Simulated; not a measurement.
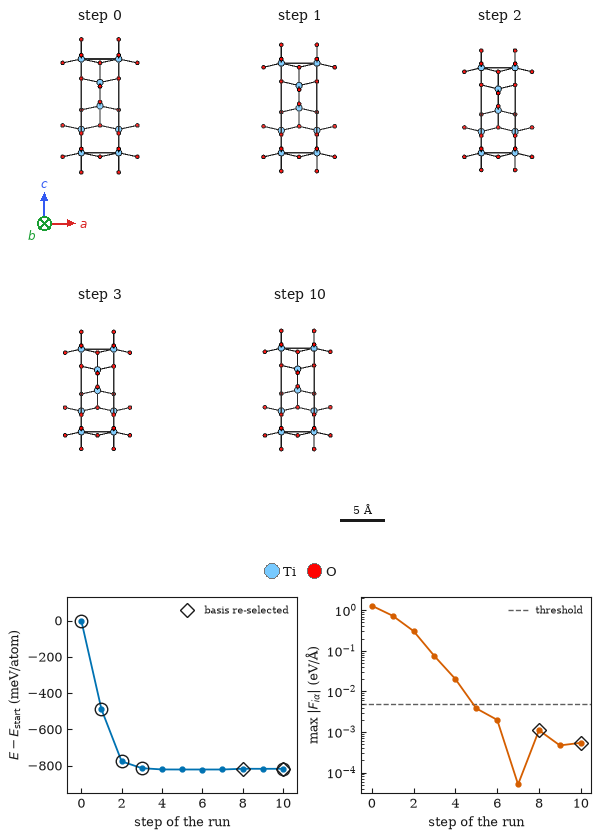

Frames of a relaxation of a crystal of TiO₂ (built on the anatase type), marked on the history of the run. The picture is a ball-and-stick view of the conventional cell (2 times the calculation's cell), seen along the b axis. Lengths and directions refer to the drawn axes.

All numbers below come from DFT, PBE, plane waves, PAW. Settings: plane-wave cutoff 420 eV; k-point mesh 8 × 8 × 8; occupations fermi dirac; smearing width 0.02 eV; no spin polarisation; cell and atoms relaxed; force threshold 0.005 eV/Å.

### What happens along the run?

The largest moves relative to the cell, 0.015 Å, are those of O atoms. Ti stays in place. The drawn cell changes as follows: a = b 4.336 → 3.799 Å (−12.4 %), c 10.884 → 9.702 Å (−10.9 %); the volume changes by −31.6 %. Some distances before and after: Ti–Ti 3.479 → 3.081 Å, O–Ti 2.216 → 1.946 Å, O–Ti 2.264 → 2.003 Å. The space group stays I4_1/amd (No. 141). After 8 accepted moves (10 points after the start) the energy has fallen by 817 meV per atom. The largest force component goes from 1.3 to 0.00054 eV/Å. The pressure goes from −34.08 to −0.01 GPa. At 2 points the geometry stayed and the basis and grid were re-selected for the new cell (energy shift of 4.0 meV per atom at most each time). The run took 32 s on 2 threads of AMD EPYC 7R13 Processor (Zen 3) (shared host), peak memory 0.67 GiB. Energy changes below include the shifts from bases selected anew. From step 0 to 1: O atoms move most (0.04 Å), volume −13.4 %, energy −489 meV per atom. From step 1 to 2: O atoms move most (0.02 Å), volume −14.4 %, energy −287 meV per atom. From step 2 to 3: O atoms move most (0.05 Å), volume −10.6 %, energy −37.5 meV per atom. From step 3 to 10: volume +3.3 %, energy −3.4 meV per atom.

| step | E − E(0), meV/atom | largest force component, eV/Å | pressure, GPa | volume, Å³/atom | note |
| --- | --- | --- | --- | --- | --- |
| 0 | 0.00 | 1.2950 | -34.08 | 17.055 |  |
| 1 | -489.42 | 0.7319 | -27.80 | 14.763 |  |
| 2 | -776.29 | 0.3069 | -10.78 | 12.633 |  |
| 3 | -813.79 | 0.0740 | 7.47 | 11.294 |  |
| 4 | -820.89 | 0.0202 | -0.37 | 11.710 |  |
| 5 | -821.16 | 0.0038 | 0.04 | 11.698 |  |
| 6 | -821.18 | 0.0020 | 0.08 | 11.705 |  |
| 7 | -821.16 | 0.0001 | 0.00 | 11.710 |  |
| 8 | -817.13 | 0.0011 | -0.66 | 11.710 | same geometry, new basis |
| 9 | -817.40 | 0.0005 | 0.02 | 11.667 |  |
| 10 | -817.23 | 0.0005 | -0.01 | 11.667 | same geometry, new basis |
